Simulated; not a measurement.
# Vibrational modes of Al₃GaN₄

Al₃GaN₄ (space group P3m1, No. 156), with a = 3.151 Å and c = 10.162 Å. The arrows show how the atoms move in one of the vibrations at the zone centre; half a period later all arrows turn round. Modes computed with PBE by linear response, at the computed lattice constants.

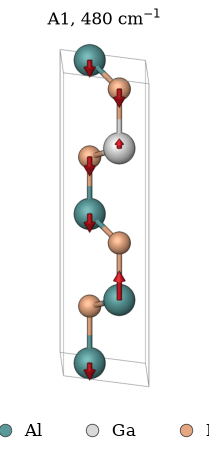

The A1 mode at 480 cm⁻¹: Al has 70 % of the kinetic energy. It is active in infrared absorption and Raman scattering. The electric field that a polar vibration sets up near the zone centre splits off a longitudinal mode at a higher frequency, which isn't drawn here.

The structure was drawn up for calculations; no measured crystal of this kind stands behind it.

The run (DFPT phonons and Raman tensors, PBE, Al3GaN4, 8 atoms, k-mesh 9×9×2, cutoff 420 eV) took 3.5 min on 8 threads of Intel Xeon Platinum 8488C (Sapphire Rapids), shared host.
